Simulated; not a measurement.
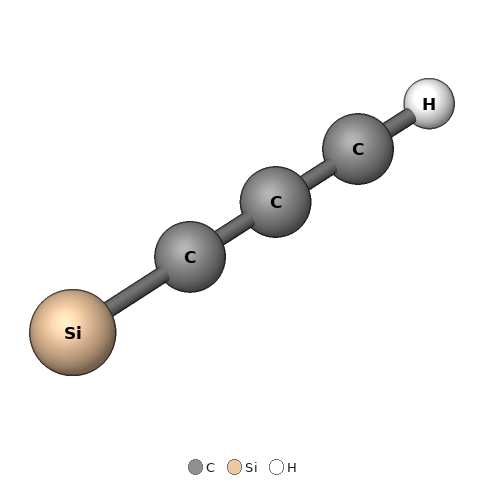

Ball-and-stick drawing of a structure. Every bond is drawn as one stick, whatever its order.

Charge +1, singlet. Computed geometry: PBE-D4/def2-SVP optimisation. No frequency run is at hand to confirm it as a minimum.

Identify the structure.

Formula C3HSi(+). The point group is C∞v. All atoms lie on one line. Coordination: 3 C linear.

Timing: the calculation behind this (5 atoms in its input) took 38 s (wall time) on 2 threads of AMD EPYC 7B13. The host was shared, and the program was a development build.
